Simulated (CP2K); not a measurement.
# doublet CH6ClNSi+ at 4 levels

We compute a comparison of 4 runs (PM3, GFN2-xTB, PM6, GFN1-xTB) of doublet CH6ClNSi+. 

Program for the calculation: CP2K 2026.2.

2 further runs of the same task are left out: 2 that didn't finish.

## 1. The system as given

CH6ClNSi+: 10 atoms, total charge +1, spin state doublet. As SMILES of the parent species, `C[SiH](N)Cl`. Geometry: relaxed at PBE0-D4/def2-TZVP. This is one conformer, not always the lowest. That shape belongs to the parent species and isn't relaxed for this state.

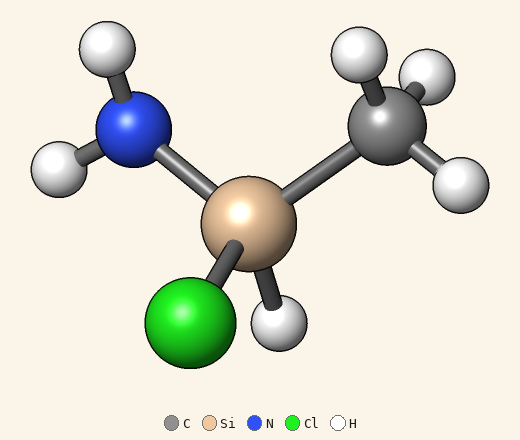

Viewed from a chosen angle; carbon grey, silicon light orange, nitrogen blue, chlorine green, hydrogen white.

## 2. The energy at PM3 (run 1)

The input, qs.inp:

```
&GLOBAL
  PROJECT_NAME qs
  RUN_TYPE ENERGY
  PRINT_LEVEL MEDIUM
&END GLOBAL
&FORCE_EVAL
  METHOD Quickstep
  &DFT
    CHARGE 1
    MULTIPLICITY 2
    LSD T
    &QS
      METHOD PM3
      EPS_DEFAULT 1.0E-10
      &SE
        &COULOMB
          CUTOFF [angstrom] 50
          RC_RANGE [angstrom] 0
        &END COULOMB
        &EXCHANGE
          CUTOFF [angstrom] 50
          RC_RANGE [angstrom] 0
        &END EXCHANGE
      &END SE
    &END QS
    &POISSON
      PERIODIC NONE
      POISSON_SOLVER ANALYTIC
    &END POISSON
    &SCF
      SCF_GUESS ATOMIC
      EPS_SCF 1.0E-06
      MAX_SCF 100
      ADDED_MOS 2
      &DIAGONALIZATION
        ALGORITHM STANDARD
      &END DIAGONALIZATION
      &MIXING
        METHOD DIRECT_P_MIXING
        ALPHA 0.4
      &END MIXING
    &END SCF
    &PRINT
      &MOMENTS
        PERIODIC F
        REFERENCE COM
        MAX_MOMENT 1
      &END MOMENTS
      &MO ON
        ENERGIES T
        OCCUPATION_NUMBERS T
        NDIGITS 6
        &EACH
          QS_SCF 0
        &END EACH
        ADD_LAST NUMERIC
      &END MO
      &HIRSHFELD OFF
      &END HIRSHFELD
    &END PRINT
  &END DFT
  &SUBSYS
    &CELL
      ABC [angstrom] 11.6 11.4 11.4
      PERIODIC NONE
    &END CELL
    &COORD
      C     -0.924300     0.960300    -0.429600
      Si    -0.055600    -0.637600    -0.073400
      N      1.200800    -0.379200     1.050800
      Cl     0.594900    -1.392500    -1.900800
      H     -1.720000     0.809500    -1.161600
      H     -1.359500     1.369700     0.485000
      H     -0.226900     1.694300    -0.841400
      H     -0.936500    -1.689500     0.482600
      H      1.847500     0.382600     0.917600
      H      1.662700    -1.168700     1.473800
    &END COORD
    &TOPOLOGY
      &CENTER_COORDINATES
      &END CENTER_COORDINATES
    &END TOPOLOGY
  &END SUBSYS
&END FORCE_EVAL
```

On the command line:

```sh
$ OMP_NUM_THREADS=1 cp2k.psmp -i qs.inp -o qs.out
```

What it wrote:

```text
CP2K| version string:                                       CP2K version 2026.2
[...]
 GLOBAL| Method name                                                        CP2K
[...]
 GLOBAL| Run type                                                         ENERGY
[...]
                             - Atoms:                                         10
[...]
                             - Spherical basis functions:                     22
[...]
 Number of electrons:                                                         13
[...]
     1 P_Mix/Diag. 0.40E+00    0.0     0.35345901       -22.1923214847 -2.22E+01
[...]
    20 DIIS/Diag.  0.23E-06    0.0     0.00000073       -27.7937399712 -6.61E-12
  *** SCF run converged in    20 steps ***
  Core-core repulsion energy [eV]:                           1434.94541215439995
  Core Hamiltonian energy [eV]:                             -1111.71668504614127
  Two-electron integral energy [eV]:                        -2159.06970854582505
  Electronic energy [eV]:                                   -2191.25153931905425
  Total energy [eV]:                                         -756.30612716465396
  Atomic reference energy [eV]:                               762.09091352599467
  Heat of formation [kcal/mol]:                               133.40035315229878
[...]
 SE_DIPOLE| Moment [Debye]         -2.85330373      -1.80182308      -7.02768672
 SE_DIPOLE| Derivative [a.u.]       0.00000000       0.00000000       0.00000000
 ENERGY| Total FORCE_EVAL ( QS ) energy [hartree]            -27.793739971163944
[...]
```

Run time: 0.24 s. Hardware: 1 thread of Arm Neoverse V2, shared host.

## 3. The energy at GFN2-xTB (run 2)

The input, molecule.inp:

```
&GLOBAL
 PROJECT_NAME molecule
 RUN_TYPE ENERGY
 PRINT_LEVEL MEDIUM
&END GLOBAL

&FORCE_EVAL
 METHOD QS
 &DFT
  CHARGE 1
  MULTIPLICITY 2
  UKS T
  ! Quickstep
  &QS
   METHOD XTB
   EPS_DEFAULT 1.0E-10
   &XTB
    GFN_TYPE TBLITE
    &TBLITE
     METHOD GFN2
    &END TBLITE
    CHECK_ATOMIC_CHARGES F
   &END XTB
  &END QS
  &POISSON
   PERIODIC NONE
   POISSON_SOLVER ANALYTIC
  &END POISSON
  ! SCF settings
  &SCF
   SCF_GUESS ATOMIC
   EPS_SCF 1.0E-07
   MAX_SCF 150
   ADDED_MOS 4
   &DIAGONALIZATION
    ALGORITHM STANDARD
   &END DIAGONALIZATION
   &MIXING
    METHOD DIRECT_P_MIXING
    ALPHA 0.4
   &END MIXING
   &SMEAR ON
    METHOD FERMI_DIRAC
    ELECTRONIC_TEMPERATURE [K] 300
    FIXED_MAGNETIC_MOMENT 1.0
   &END SMEAR
  &END SCF
  ! extra output
  &PRINT
   &MOMENTS
    PERIODIC F
    REFERENCE COM
    MAX_MOMENT 1
   &END MOMENTS
   &MO ON
    ENERGIES T
    OCCUPATION_NUMBERS T
    NDIGITS 6
    &EACH
     QS_SCF 0
    &END EACH
    ADD_LAST NUMERIC
   &END MO
   &HIRSHFELD OFF
   &END HIRSHFELD
  &END PRINT
 &END DFT
 &SUBSYS
  &CELL
   ABC 19.6 19.4 19.4
   PERIODIC NONE
  &END CELL
  &COORD
   C     -0.924300     0.960300    -0.429600
   Si    -0.055600    -0.637600    -0.073400
   N      1.200800    -0.379200     1.050800
   Cl     0.594900    -1.392500    -1.900800
   H     -1.720000     0.809500    -1.161600
   H     -1.359500     1.369700     0.485000
   H     -0.226900     1.694300    -0.841400
   H     -0.936500    -1.689500     0.482600
   H      1.847500     0.382600     0.917600
   H      1.662700    -1.168700     1.473800
  &END COORD
  &TOPOLOGY
   &CENTER_COORDINATES
   &END CENTER_COORDINATES
  &END TOPOLOGY
 &END SUBSYS
&END FORCE_EVAL
```

On the command line:

```sh
$ OMP_NUM_THREADS=1 cp2k.psmp -i molecule.inp > molecule.out 2>&1
```

What it wrote:

```text
CP2K| version string:                                       CP2K version 2026.2
[...]
 GLOBAL| Method name                                                        CP2K
[...]
 GLOBAL| Run type                                                         ENERGY
[...]
                             - Atoms:                                         10
[...]
                             - Spherical basis functions:                     32
[...]
 Number of electrons:                                                         13
[...]
  *** SCF run converged in    59 steps ***
[...]
  Fermi energy:                                                -0.50587322651232
[...]
 TB_DIPOLE| Moment [Debye]         -0.57017899       1.64712586       3.54128221
 TB_DIPOLE| Derivative [a.u.]       0.00000000       0.00000000       0.00000000
[...]
 ENERGY| Total FORCE_EVAL ( QS ) energy [hartree]            -13.950263097980596
[...]
```

Wall time 0.38 s (1 thread of Arm Neoverse V2, shared host).

Run 3 isn't shown in full; the table further down has it.

## 4. A single-point energy at GFN1-xTB (run 4)

The input, calc.inp:

```
&GLOBAL
 PROJECT calc
 RUN_TYPE ENERGY
 PRINT_LEVEL MEDIUM
&END

&FORCE_EVAL
 METHOD Quickstep
 &DFT
  CHARGE 1
  MULTIPLICITY 2
  UKS T
  ! Quickstep
  &QS
   METHOD XTB
   EPS_DEFAULT 1.0E-10
   &XTB
    GFN_TYPE 1
    CHECK_ATOMIC_CHARGES F
   &END
  &END
  &POISSON
   PERIODIC NONE
   POISSON_SOLVER ANALYTIC
  &END
  ! self-consistent field
  &SCF
   SCF_GUESS ATOMIC
   EPS_SCF 1.0E-07
   MAX_SCF 40
   &OT ON
    MINIMIZER CG
    PRECONDITIONER FULL_SINGLE_INVERSE
   &END
   &OUTER_SCF
    EPS_SCF 1.0E-07
    MAX_SCF 10
   &END
  &END
  ! extra output
  &PRINT
   &MOMENTS
    PERIODIC F
    REFERENCE COM
    MAX_MOMENT 1
   &END
   &MO_CUBES
    NLUMO 3
    NHOMO -1
    WRITE_CUBE F
   &END
   &HIRSHFELD OFF
   &END
  &END
 &END
 ! atoms, cell and kinds
 &SUBSYS
  &CELL
   ABC [angstrom] 15.6 15.4 15.4
   PERIODIC NONE
  &END
  &COORD
   UNIT bohr
   C     -1.7466739     1.8147040    -0.8118263
   Si    -0.1050688    -1.2048894    -0.1387059
   N      2.2691831    -0.7165841     1.9857242
   Cl     1.1241981    -2.6314436    -3.5919914
   H     -3.2503289     1.5297333    -2.1951059
   H     -2.5690827     2.5883579     0.9165172
   H     -0.4287789     3.2017630    -1.5900156
   H     -1.7697285    -3.1926923     0.9119818
   H      3.4912690     0.7230092     1.7340127
   H      3.1420476    -2.2085229     2.7850784
  &END
  &TOPOLOGY
   &CENTER_COORDINATES
   &END
  &END
 &END
&END
```

On the command line:

```sh
$ OMP_NUM_THREADS=1 cp2k.psmp calc.inp > calc.out
```

What it wrote:

```text
CP2K| version string:                                       CP2K version 2026.2
[...]
 GLOBAL| Method name                                                        CP2K
[...]
 GLOBAL| Run type                                                         ENERGY
[...]
                             - Atoms:                                         10
[...]
                             - Spherical basis functions:                     38
[...]
 Number of electrons:                                                         13
[...]
     1 OT CG       0.80E-01    0.0     0.03579465       -14.1637160162 -1.42E+01
[...]
    38 OT CG       0.20E+00    0.0     0.00000010       -14.2421879288 -2.27E-12
  *** SCF run converged in    38 steps ***
[...]
 TB_DIPOLE| Moment [Debye]          0.09914134       1.50340594       2.41877416
 TB_DIPOLE| Derivative [a.u.]       0.00000000       0.00000000       0.00000000
[...]
 ENERGY| Total FORCE_EVAL ( QS ) energy [hartree]            -14.242187928817859
[...]
```

Run time: 0.86 s. Hardware: 1 thread of Arm Neoverse V2, shared host.

## 5. The series

```csv
run,level,SCF convergence threshold,iteration cap,energy (Eh),HOMO energy (eV),wall time
1,PM3,1e-06,100,-27.793740,-14.72,0.24 s
2,GFN2-xTB,1e-07,150,-13.950263,-16.63,0.38 s
3,PM6,1e-07,40,-25.874924,–,1.2 s
4,GFN1-xTB,1e-07,40,-14.242188,-17.18,0.86 s
```

## 6. Summary of results

```
                                 quantity         value
                      run 4: total energy  -14.24219 Eh
run 4: HOMO energy (highest over α and β)     -17.18 eV
                 run 4: dispersion energy  -9.11 kJ/mol
```

In words: Force-field and semi-empirical energies have zeros of their own, so their totals don't compare. All runs together took 2.7 s, the longest 1.2 s.
